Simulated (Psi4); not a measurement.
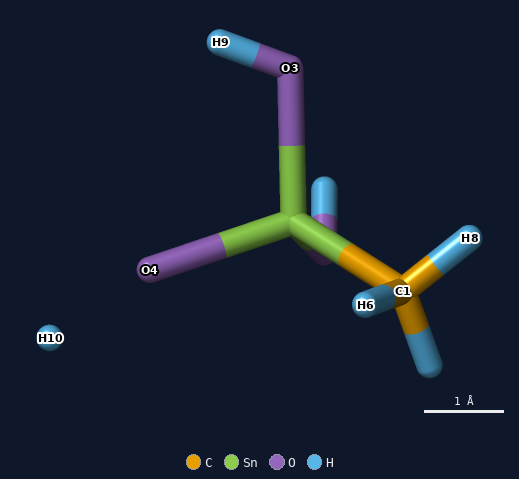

The structure (stick view, seen at a tilt; atoms are numbered from 1 in the order of the input). Sticks mark near contacts.

**CH6O3Sn: single-point calculation (part 1 of 2)**

System: CH6O3Sn.
Method: PBE0/def2-TZVP, UKS, dispersion D4, core potentials def2 (Psi4 1.11).

The program's output
```
Psi4 1.11 release

   => Loading Basis Set <=

    Name: DEF2-TZVP
    Role: ORBITAL
    Keyword: BASIS

    !!!  WARNING: ECP capability is in beta. Please check occupations closely.  !!!

         ---------------------------------------------------------
                                   SCF
                              UHF Reference
                        1 Threads,   1525 MiB Core
         ---------------------------------------------------------

  ==> Geometry <==

    Molecular point group: c1
    Full point group: C1

    Geometry (in Angstrom), charge = 0, multiplicity = 1:

       Center              X                  Y                   Z               Mass
    ------------   -----------------  -----------------  -----------------  -----------------
         C           -0.002691240891    -0.006996933115    -2.156891537028    12.000000000000
         SN          -0.002691240891    -0.006996933115    -0.048190537028   119.902201630000
         O           -0.002691240891    -1.816539786055     0.703413635194    15.994914619570
         O           -1.569495510452     0.897620755850     0.704217566394    15.994914619570
         O            1.564199954314     0.897630081915     0.704061778637    15.994914619570
         H           -1.030787712731    -0.058486282401    -2.512328462493     1.007825032230
         H            0.466808518769     0.909076952192    -2.512370021943     1.007825032230
         H            0.555928535118    -0.871664066973    -2.512267288455     1.007825032230
         H           -0.686615478951    -1.926806378211     1.369315589286     1.007825032230
         H           -0.828561379074     2.841746135514     2.699550223147     1.007825032230
         H            2.002208212672     0.359749845381     1.369026289885     1.007825032230

  Running in c1 symmetry.

  Rotational constants: A =      0.09584  B =      0.08555  C =      0.08334 [cm^-1]
  Rotational constants: A =   2873.24443  B =   2564.77606  C =   2498.45497 [MHz]
  Nuclear repulsion =  296.527951310930348

  Charge       = 0
  Multiplicity = 1
  Electrons    = 58
  Nalpha       = 29
  Nbeta        = 29

  ==> Algorithm <==

  SCF Algorithm Type is DF.
  DIIS enabled.
  MOM disabled.
  Fractional occupation disabled.
  Guess Type is SAD.
  Energy threshold   = 1.00e-06
  Density threshold  = 1.00e-06
  Integral threshold = 1.00e-12

  ==> Primary Basis <==

  Basis Set: DEF2-TZVP
    Blend: DEF2-TZVP
    Number of shells: 84
    Number of basis functions: 210
    Number of Cartesian functions: 239
    Spherical Harmonics?: true
    Max angular momentum: 3

  Core potential: DEF2-TZVP
    Number of shells: 4
    Number of ECP primitives: 18
    Number of ECP core electrons: 28
    Max angular momentum: 3

   => Loading Basis Set <=

    Name: (DEF2-TZVP AUX)
    Role: JKFIT
    Keyword: DF_BASIS_SCF

  ==> Integral Setup <==

  DFHelper Memory: AOs need 0.210 GiB; user supplied 1.118 GiB.
  SCF_SUBTYPE=INCORE selected. In-core MEM_DF algorithm will be used.
  Using in-core AOs.

  ==> MemDFJK: Density-Fitted J/K Matrices <==

    J tasked:                   Yes
    K tasked:                   Yes
    wK tasked:                   No
    Memory [MiB]:              1144
    Algorithm:                 Core
    Schwarz Cutoff:           1E-12
    Mask sparsity (%):       5.6508
    Fitting Condition:        1E-10

   => Auxiliary Basis Set <=

  Basis Set: (DEF2-TZVP AUX)
    Blend: DEF2-UNIVERSAL-JKFIT
    Number of shells: 182
    Number of basis functions: 632
    Number of Cartesian functions: 797
    Spherical Harmonics?: true
    Max angular momentum: 5

  Minimum eigenvalue in the overlap matrix is 1.0448189813E-03.
  Reciprocal condition number of the overlap matrix is 1.4951054667E-04.
    Using symmetric orthogonalization.

  ==> Pre-Iterations <==

  SCF Guess: Superposition of Atomic Densities via on-the-fly atomic UHF (no occupation information).

 WARNING: Atomic UHF is not converging! Try casting from a smaller basis or call Rob at CCMST.
   -------------------------
    Irrep   Nso     Nmo
   -------------------------
     A        210     210
   -------------------------
    Total     210     210
   -------------------------

  ==> Iterations <==

                           Total Energy        Delta E     RMS |[F,P]|

   @DF-UHF iter SAD:  -476.04002685831210   -4.76040e+02   0.00000e+00
  Mixing beta HOMO/LUMO orbitals (29,30)
   @DF-UHF iter   1:  -478.55135775368484   -2.51133e+00   5.20053e-03 ADIIS/DIIS
   @DF-UHF iter   2:  -477.95076269360504    6.00595e-01   6.95129e-03 ADIIS/DIIS
   @DF-UHF iter   3:  -477.69693974994448    2.53823e-01   9.41701e-03 ADIIS/DIIS
   @DF-UHF iter   4:  -478.91721305866696   -1.22027e+00   2.65830e-03 ADIIS/DIIS
   @DF-UHF iter   5:  -479.15794709836769   -2.40734e-01   9.97734e-04 ADIIS/DIIS
   @DF-UHF iter   6:  -479.24068085725139   -8.27338e-02   9.85248e-04 ADIIS/DIIS
   @DF-UHF iter   7:  -479.24966529270569   -8.98444e-03   9.75922e-04 ADIIS/DIIS
   @DF-UHF iter   8:  -479.32083652532344   -7.11712e-02   7.07777e-04 ADIIS/DIIS
   @DF-UHF iter   9:  -479.32543660271801   -4.60008e-03   6.12607e-04 ADIIS/DIIS
   @DF-UHF iter  10:  -479.33921832806510   -1.37817e-02   1.30035e-04 ADIIS/DIIS
   @DF-UHF iter  11:  -479.33969435022573   -4.76022e-04   3.35266e-05 DIIS
   @DF-UHF iter  12:  -479.33975789274848   -6.35425e-05   1.91996e-05 DIIS
   @DF-UHF iter  13:  -479.33978412495253   -2.62322e-05   1.06002e-05 DIIS
   @DF-UHF iter  14:  -479.33979471638901   -1.05914e-05   6.02697e-06 DIIS
   @DF-UHF iter  15:  -479.33980080916365   -6.09277e-06   4.33708e-06 DIIS
   @DF-UHF iter  16:  -479.33980514572232   -4.33656e-06   3.59066e-06 DIIS
   @DF-UHF iter  17:  -479.33980856122469   -3.41550e-06   2.71488e-06 DIIS
   @DF-UHF iter  18:  -479.33981109722015   -2.53600e-06   1.84345e-06 DIIS
   @DF-UHF iter  19:  -479.33981245019908   -1.35298e-06   1.17291e-06 DIIS
   @DF-UHF iter  20:  -479.33981282668026   -3.76481e-07   9.87577e-07 DIIS
  Energy and wave function converged.

    Wavefunction stable under totally symmetric rotations.
    Lowest totally symmetric eigenvalue: 0.002697
    Lowest UHF->UHF stability eigenvalues:
       A 0.002697

    Stability analysis over.

  ==> Post-Iterations <==

   @Spin Contamination Metric:   1.003967102E+00
   @S^2 Expected:                0.000000000E+00
   @S^2 Observed:                1.003967102E+00
   @S   Expected:                0.000000000E+00
   @S   Observed:                0.000000000E+00

    Orbital Energies [Eh]
    ---------------------

    Alpha Occupied:

       1A    -20.568802     2A    -20.551288     3A    -20.549874
       4A    -11.252183     5A     -5.891627     6A     -4.084329
       7A     -4.083189     8A     -4.081449     9A     -1.389525
      10A     -1.381561    11A     -1.360269    12A     -1.350116
      13A     -1.349186    14A     -1.295854    15A     -1.264764
      16A     -1.145148    17A     -0.963984    18A     -0.695463
      19A     -0.655881    20A     -0.597786    21A     -0.589163
      22A     -0.585986    23A     -0.524592    24A     -0.514460
      25A     -0.512492    26A     -0.491208    27A     -0.482469
      28A     -0.473988    29A     -0.444477

    Alpha Virtual:

      30A      0.059828    31A      0.092955    32A      0.115070
      33A      0.131615    34A      0.147863    35A      0.191176
      36A      0.199111    37A      0.209468    38A      0.213251
      39A      0.244565    40A      0.271167    41A      0.287572
      42A      0.300318    43A      0.323018    44A      0.327437
      45A      0.334428    46A      0.384007    47A      0.415222
      48A      0.447882    49A      0.455554    50A      0.472868
      51A      0.476863    52A      0.502395    53A      0.546729
      54A      0.586691    55A      0.610596    56A      0.618271
      57A      0.630675    58A      0.653149    59A      0.678020
      60A      0.681767    61A      0.720675    62A      0.748855
      63A      0.760876    64A      0.772069    65A      0.791133
      66A      0.803090    67A      0.822129    68A      0.859249
      69A      0.868472    70A      0.882501    71A      0.918459
      72A      0.933187    73A      0.977563    74A      1.023511
      75A      1.026323    76A      1.045323    77A      1.098750
      78A      1.103285    79A      1.142552    80A      1.209952
      81A      1.218641    82A      1.225962    83A      1.262968
      84A      1.270414    85A      1.295176    86A      1.369165
      87A      1.380605    88A      1.440327    89A      1.446796
      90A      1.459519    91A      1.566762    92A      1.604782
      93A      1.613394    94A      1.622736    95A      1.664245
      96A      1.712719    97A      1.730727    98A      1.767586
      99A      1.798147   100A      1.823179   101A      1.844282
     102A      1.852740   103A      1.870092   104A      1.928174
     105A      1.945039   106A      2.010726   107A      2.068452
     108A      2.073955   109A      2.109932   110A      2.127380
     111A      2.155579   112A      2.188479   113A      2.193892
     114A      2.308745   115A      2.322566   116A      2.372976
     117A      2.379826   118A      2.391134   119A      2.457532
     120A      2.464756   121A      2.514688   122A      2.557841
     123A      2.578775   124A      2.603033   125A      2.618540
     126A      2.638241   127A      2.652695   128A      2.686341
     129A      2.705726   130A      2.763648   131A      2.782522
     132A      2.803368   133A      2.809038   134A      2.857868
     135A      2.862018   136A      2.894712   137A      2.903367
     138A      3.039132   139A      3.054475   140A      3.083432
     141A      3.119277   142A      3.125903   143A      3.129142
     144A      3.161582   145A      3.204687   146A      3.303606
     147A      3.377640   148A      3.435802   149A      3.468833
     150A      3.472517   151A      3.550821   152A      3.554975
     153A      3.574814   154A      3.668342   155A      3.731969
     156A      3.742787   157A      3.871907   158A      3.881729
     159A      3.907021   160A      4.143932   161A      4.179653
     162A      4.447462   163A      4.572146   164A      4.573922
     165A      4.769422   166A      5.564851   167A      5.570285
     168A      5.575101   169A      5.582772   170A      5.585431
     171A      5.600229   172A      5.609620   173A      5.617375
     174A      5.631110   175A      5.653293   176A      5.655432
     177A      5.665234   178A      5.667325   179A      5.701092
     180A      5.705368   181A      5.871153   182A      5.875677
     183A      5.903484   184A      5.912202   185A      6.691892
     186A      6.695819   187A      6.790153   188A      6.793233
     189A      6.872957   190A      6.904445   191A      6.938704
     192A      6.976933   193A      6.981957   194A      6.999966
     195A      7.038507   196A      7.058041   197A      7.241309
     198A      7.261074   199A      7.274633   200A      7.489590
     201A      7.498409   202A     23.214431   203A     37.358387
     204A     37.630390   205A     37.633300   206A     37.765548
     207A     44.863372   208A     45.017837   209A     45.064462
     210A    114.201857

    Beta Occupied:

       1A    -20.607899     2A    -20.550909     3A    -20.550114
       4A    -11.252191     5A     -5.891565     6A     -4.083995
       7A     -4.083440     8A     -4.081844     9A     -1.399653
      10A     -1.389532    11A     -1.365669    12A     -1.350218
      13A     -1.349738    14A     -1.313898    15A     -1.270364
      16A     -1.264733    17A     -0.964453    18A     -0.699234
      19A     -0.657632    20A     -0.637642    21A     -0.608790
      22A     -0.589275    23A     -0.588141    24A     -0.547418
      25A     -0.531666    26A     -0.516011    27A     -0.497983
      28A     -0.488188    29A     -0.450154

    Beta Virtual:

      30A      0.065228    31A      0.093761    32A      0.111964
      33A      0.115196    34A      0.139915    35A      0.190479
      36A      0.197471    37A      0.207015    38A      0.211234
      39A      0.242268    40A      0.272415    41A      0.284929
      42A      0.288138    43A      0.322068    44A      0.325048
      45A      0.329994    46A      0.395117    47A      0.440791
      48A      0.450041    49A      0.461505    50A      0.472579
      51A      0.501067    52A      0.532693    53A      0.547340
      54A      0.584488    55A      0.610001    56A      0.617216
      57A      0.626624    58A      0.649535    59A      0.676272
      60A      0.678992    61A      0.682996    62A      0.741214
      63A      0.747939    64A      0.758277    65A      0.776515
      66A      0.802398    67A      0.812782    68A      0.858224
      69A      0.863980    70A      0.876874    71A      0.917907
      72A      0.929791    73A      0.972289    74A      1.017463
      75A      1.022848    76A      1.041567    77A      1.098173
      78A      1.100619    79A      1.141565    80A      1.206511
      81A      1.217385    82A      1.223979    83A      1.260920
      84A      1.269824    85A      1.293502    86A      1.366909
      87A      1.380539    88A      1.434365    89A      1.444295
      90A      1.458270    91A      1.566979    92A      1.602844
      93A      1.688748    94A      1.720839    95A      1.742932
      96A      1.745904    97A      1.760083    98A      1.767847
      99A      1.780275   100A      1.800468   101A      1.827704
     102A      1.851248   103A      1.853939   104A      1.925118
     105A      1.931861   106A      2.001941   107A      2.039200
     108A      2.070854   109A      2.100816   110A      2.111438
     111A      2.151243   112A      2.185407   113A      2.187494
     114A      2.307647   115A      2.322246   116A      2.368176
     117A      2.377928   118A      2.390118   119A      2.457547
     120A      2.464632   121A      2.506121   122A      2.577856
     123A      2.599996   124A      2.616536   125A      2.635196
     126A      2.644823   127A      2.667321   128A      2.685402
     129A      2.705944   130A      2.762617   131A      2.777259
     132A      2.801523   133A      2.807156   134A      2.856401
     135A      2.861325   136A      2.886717   137A      2.895456
     138A      3.022350   139A      3.045677   140A      3.053774
     141A      3.080374   142A      3.120009   143A      3.128257
     144A      3.136475   145A      3.180497   146A      3.295195
     147A      3.364733   148A      3.421842   149A      3.467889
     150A      3.471750   151A      3.546001   152A      3.553220
     153A      3.572629   154A      3.668123   155A      3.717423
     156A      3.742238   157A      3.869480   158A      3.881461
     159A      3.906544   160A      4.143686   161A      4.179492
     162A      4.445961   163A      4.572117   164A      4.573825
     165A      4.769399   166A      5.521600   167A      5.524768
     168A      5.537582   169A      5.543894   170A      5.565120
     171A      5.577146   172A      5.598184   173A      5.605326
     174A      5.617246   175A      5.641402   176A      5.653381
     177A      5.653689   178A      5.661619   179A      5.691707
     180A      5.699005   181A      5.871087   182A      5.875522
     183A      5.903390   184A      5.911943   185A      6.684577
     186A      6.692991   187A      6.703302   188A      6.707894
     189A      6.862988   190A      6.886766   191A      6.910538
     192A      6.934713   193A      6.975449   194A      6.998429
     195A      7.026314   196A      7.055386   197A      7.204742
     198A      7.258834   199A      7.274198   200A      7.489646
     201A      7.498249   202A     23.214428   203A     37.358444
     204A     37.630619   205A     37.633307   206A     37.765565
     207A     44.844819   208A     45.015698   209A     45.064385
     210A    114.201862

    Final Occupation by Irrep:
              A
    DOCC [    29 ]
    SOCC [     0 ]
    NA   [    29 ]
    NB   [    29 ]

  @DF-UHF Final Energy:  -479.33981282668026

   => Energetics <=

    Nuclear Repulsion Energy =            296.5279513109303480
    One-Electron Energy =               -1333.0221121217871314
    Two-Electron Energy =                 557.1543479841765247
    Total Energy =                       -479.3398128266802587

  UHF NO Occupations:
  HONO-2 :   27  A 1.9988532
  HONO-1 :   28  A 1.9977647
  HONO-0 :   29  A 1.0678950
  LUNO+0 :   30  A 0.9321050
  LUNO+1 :   31  A 0.0022353
  LUNO+2 :   32  A 0.0011468
  LUNO+3 :   33  A 0.0008184

Computation Completed

Properties will be evaluated at   0.000000,   0.000000,   0.000000 [a0]

Properties computed using the SCF density matrix

 Multipole Moments:

 ------------------------------------------------------------------------------------
     Multipole            Electronic (a.u.)      Nuclear  (a.u.)        Total (a.u.)
 ------------------------------------------------------------------------------------

 L = 1.  Multiply by 2.5417464519 to convert [e a0] to [Debye]
 Dipole X            :         -0.6582120            0.6419996           -0.0162124
 Dipole Y            :         -2.1275856            1.6769250           -0.4506606
 Dipole Z            :         -2.0854251            1.4984189           -0.5870062
 Magnitude           :                                                    0.7402257

 ------------------------------------------------------------------------------------

	total time  =         32 seconds =       0.53 minutes

   => Loading Basis Set <=

    Name: DEF2-TZVP
    Role: ORBITAL
    Keyword: BASIS

    !!!  WARNING: ECP capability is in beta. Please check occupations closely.  !!!

   => PBE0-D4(BJ,EEQ)ATM: Empirical Dispersion <=

        a1 =       0.400856
        a2 =       5.029288
       alp =      16.000000
        s6 =       1.000000
        s8 =       1.200655
        s9 =       1.000000
        ga =       3.000000
        gc =       2.000000
        wf =       6.000000

         ---------------------------------------------------------
                                   SCF
                              UKS Reference
                        1 Threads,   1525 MiB Core
         ---------------------------------------------------------

  ==> Geometry <==

    Molecular point group: c1
    Full point group: C1

    Geometry (in Angstrom), charge = 0, multiplicity = 1:
```

The Psi4 run behind this (11 atoms in its input) took 89 s of wall time on one thread of AMD EPYC 7R43 (Zen 3). The host was shared with other jobs.
